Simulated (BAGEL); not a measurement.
# C2H4OSi (SMILES OC#C[SiH3]): levels of theory compared

Wanted: a comparison of 3 runs (HF/3-21G, HF/6-31G*, HF/cc-pVDZ) of C2H4OSi. 

Program for the calculation: BAGEL 1.2.2.

7 further runs of the same task are left out: 5 that didn't finish, 2 set aside as unsound or not needed.

**1. The structure to begin with**

C2H4OSi has 8 atoms, charge 0, and is taken as a singlet. SMILES: `OC#C[SiH3]`. One bond was lengthened or shortened from a relaxed shape.

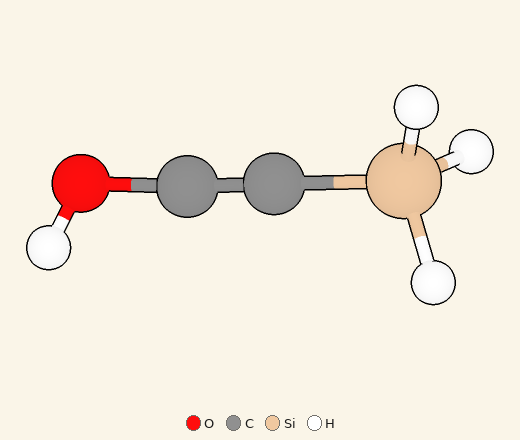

The structure, seen from a chosen angle (oxygen red, carbon grey, silicon light orange, hydrogen white).

**2. The energy at HF/3-21G (density fitting with qzvpp-jkfit) (run 1)**

input.json reads:

```json
{ "bagel" : [

{
  "title" : "molecule",
  "basis" : "3-21g",
  "df_basis" : "qzvpp-jkfit",
  "angstrom" : true,
  "geometry" : [
    { "atom" : "O", "xyz" : [    2.758970,    0.993654,    0.521855 ] },
    { "atom" : "C", "xyz" : [    1.380900,    0.489600,    0.263100 ] },
    { "atom" : "C", "xyz" : [    0.263000,    0.053700,    0.119800 ] },
    { "atom" : "Si", "xyz" : [   -1.409600,   -0.594800,   -0.108400 ] },
    { "atom" : "H", "xyz" : [    3.100570,    1.460154,   -0.250945 ] },
    { "atom" : "H", "xyz" : [   -2.349500,    0.046300,    0.846200 ] },
    { "atom" : "H", "xyz" : [   -1.863400,   -0.311200,   -1.494000 ] },
    { "atom" : "H", "xyz" : [   -1.429300,   -2.063000,    0.114200 ] }
  ]
},
{
  "title" : "hf"
},
{
  "title" : "print",
  "file" : "orbitals.molden",
  "orbitals" : true
}

]}
```

The run is started by

```console
$ BAGEL_NUM_THREADS=1 BAGEL input.json > input.out
```

Log:

```text
* using 1 threads per process

  ===============================================================
  ===============================================================

  *** Geometry ***

  { "atom" : "O", "xyz" : [      5.213698,      1.877734,      0.986163 ] },
  { "atom" : "C", "xyz" : [      2.609523,      0.925210,      0.497187 ] },
  { "atom" : "C", "xyz" : [      0.496998,      0.101478,      0.226389 ] },
[... 4 lines of this table left out ...]
  { "atom" : "H", "xyz" : [     -2.700986,     -3.898505,      0.215807 ] },

  Number of auxiliary basis functions:      427

  Since a DF basis is specified, we compute 2- and 3-index integrals:
    o Being stored without compression. Storage requirement is 0.008 GB

  Number of basis functions:       48
  Number of electrons      :       38

    * METHOD: MOLECULE                             0.11

  *** RHF ***

  === Nuclear Repulsion ===
   127.5084332741

      * DIIS with orbital gradients will be used.

  === RHF iteration (3-21g) ===
      0       -439.28613071          0.02013642           0.02
      1       -439.35670597          0.01073232           0.02
      2       -439.37400241          0.00249325           0.02
[... 14 lines of this table left out ...]
     17       -439.37589012          0.00000000           0.02
    * SCF iteration converged.

    * Permanent dipole moment:
           (   -0.137299,    -0.340655,     0.686267) a.u.

    * METHOD: HF                                   0.49

    * METHOD: PRINT                                0.00

  ===============================================================
```

Run time: 0.76 s. Hardware: 1 thread of Arm Neoverse V2, shared host.

**3. A single-point energy at HF/6-31G(d) (density fitting with qzvpp-jkfit, spherical functions) (run 2)**

job.json reads:

```json
{ "bagel": [

{
  "title": "molecule",
  "basis": "6-31gs.json",
  "df_basis": "qzvpp-jkfit",
  "angstrom": true,
  "geometry": [
    { "atom": "O", "xyz": [       2.758970,       0.993654,       0.521855 ] },
    { "atom": "C", "xyz": [       1.380900,       0.489600,       0.263100 ] },
    { "atom": "C", "xyz": [       0.263000,       0.053700,       0.119800 ] },
    { "atom": "Si", "xyz": [      -1.409600,      -0.594800,      -0.108400 ] },
    { "atom": "H", "xyz": [       3.100570,       1.460154,      -0.250945 ] },
    { "atom": "H", "xyz": [      -2.349500,       0.046300,       0.846200 ] },
    { "atom": "H", "xyz": [      -1.863400,      -0.311200,      -1.494000 ] },
    { "atom": "H", "xyz": [      -1.429300,      -2.063000,       0.114200 ] }
  ]
},

{ "title": "hf" },

{ "title": "print", "file": "orbitals.molden", "orbitals": true }

]}
```

The basis set 6-31G* is read from a file made from the Basis Set Exchange's data (not shown).

The run is started by

```console
$ BAGEL_NUM_THREADS=1 BAGEL job.json > job.out
```

Log:

```text
* using 1 threads per process

  ===============================================================
  ===============================================================

  *** Geometry ***

  { "atom" : "O", "xyz" : [      5.213698,      1.877734,      0.986163 ] },
  { "atom" : "C", "xyz" : [      2.609523,      0.925210,      0.497187 ] },
  { "atom" : "C", "xyz" : [      0.496998,      0.101478,      0.226389 ] },
[... 4 lines of this table left out ...]
  { "atom" : "H", "xyz" : [     -2.700986,     -3.898505,      0.215807 ] },

  Number of auxiliary basis functions:      427

  Since a DF basis is specified, we compute 2- and 3-index integrals:
    o Being stored without compression. Storage requirement is 0.016 GB

  Number of basis functions:       68
  Number of electrons      :       38

    * METHOD: MOLECULE                             0.14

  *** RHF ***

  === Nuclear Repulsion ===
   127.5084332741

      * DIIS with orbital gradients will be used.

  === RHF iteration (6-31gs.json) ===
      0       -441.59842594          0.01840157           0.04
      1       -441.70122994          0.00946889           0.03
      2       -441.72907630          0.00241843           0.03
[... 14 lines of this table left out ...]
     17       -441.73174835          0.00000001           0.03
    * SCF iteration converged.

    * Permanent dipole moment:
           (   -0.172524,    -0.323473,     0.605091) a.u.

    * METHOD: HF                                   0.71

    * METHOD: PRINT                                0.01

  ===============================================================
```

It took 1 s on 1 thread of Arm Neoverse V2, shared host.

**4. A single-point energy at HF/cc-pVDZ (density fitting with qzvpp-jkfit) (run 3)**

calc.json reads:

```json
{ "bagel" : [

{
  "title" : "molecule",
  "basis" : "cc-pvdz.json",
  "df_basis" : "qzvpp-jkfit",
  "angstrom" : true,
  "geometry" : [
    { "atom" : "O", "xyz" : [    2.758970,    0.993654,    0.521855 ] },
    { "atom" : "C", "xyz" : [    1.380900,    0.489600,    0.263100 ] },
    { "atom" : "C", "xyz" : [    0.263000,    0.053700,    0.119800 ] },
    { "atom" : "Si", "xyz" : [   -1.409600,   -0.594800,   -0.108400 ] },
    { "atom" : "H", "xyz" : [    3.100570,    1.460154,   -0.250945 ] },
    { "atom" : "H", "xyz" : [   -2.349500,    0.046300,    0.846200 ] },
    { "atom" : "H", "xyz" : [   -1.863400,   -0.311200,   -1.494000 ] },
    { "atom" : "H", "xyz" : [   -1.429300,   -2.063000,    0.114200 ] }
  ]
},
{
  "title" : "hf"
},
{
  "title" : "print",
  "file" : "orbitals.molden",
  "orbitals" : true
}

]}
```

The basis set cc-pVDZ is read from a file made from the Basis Set Exchange's data (not shown).

The run is started by

```console
$ BAGEL_NUM_THREADS=1 BAGEL calc.json > calc.out
```

Log:

```text
* using 1 threads per process

  ===============================================================
  ===============================================================

  *** Geometry ***

  { "atom" : "O", "xyz" : [      5.213698,      1.877734,      0.986163 ] },
  { "atom" : "C", "xyz" : [      2.609523,      0.925210,      0.497187 ] },
  { "atom" : "C", "xyz" : [      0.496998,      0.101478,      0.226389 ] },
[... 4 lines of this table left out ...]
  { "atom" : "H", "xyz" : [     -2.700986,     -3.898505,      0.215807 ] },

  Number of auxiliary basis functions:      427

  Since a DF basis is specified, we compute 2- and 3-index integrals:
    o Being stored without compression. Storage requirement is 0.022 GB

  Number of basis functions:       80
  Number of electrons      :       38

    * METHOD: MOLECULE                             0.15

  *** RHF ***

  === Nuclear Repulsion ===
   127.5084332741

      * DIIS with orbital gradients will be used.

  === RHF iteration (cc-pvdz.json) ===
      0       -441.61095597          0.01456948           0.04
      1       -441.71651682          0.00972780           0.04
      2       -441.76213625          0.00197257           0.04
[... 13 lines of this table left out ...]
     16       -441.76513919          0.00000001           0.04
    * SCF iteration converged.

    * Permanent dipole moment:
           (   -0.192942,    -0.317878,     0.569363) a.u.

    * METHOD: HF                                   0.82

    * METHOD: PRINT                                0.01

  ===============================================================
```

It took 1.1 s on 1 thread of Arm Neoverse V2, shared host; peak memory 0.099 GiB.

**5. All runs side by side**

```
run                                                              level  energy (Eh)  dipole moment (D)  HOMO energy (eV)  LUMO energy (eV)  wall time
  1                        HF/3-21G (density fitting with qzvpp-jkfit)  -439.375890               1.98            -10.67              4.25     0.76 s
  2  HF/6-31G* (density fitting with qzvpp-jkfit, spherical functions)  -441.731748               1.80            -10.63              4.07        1 s
  3                      HF/cc-pVDZ (density fitting with qzvpp-jkfit)  -441.765139               1.73            -10.69              3.94      1.1 s
```

**6. What came out**

| quantity | value |
| --- | --- |
| run 3: total energy | -441.76514 Eh |
| run 3: dipole moment | 1.73 D |
| run 3: HOMO energy | -10.69 eV |
| run 3: LUMO energy | 3.94 eV |
| run 3: HOMO–LUMO gap | 14.64 eV |

In words: The dipole moment (its size) runs from 1.73 D (HF/cc-pVDZ) to 1.98 D (HF/3-21G). The HOMO–LUMO gap runs from 14.64 eV (HF/cc-pVDZ) to 14.91 eV (HF/3-21G). All runs together took 2.9 s, the longest 1.1 s.
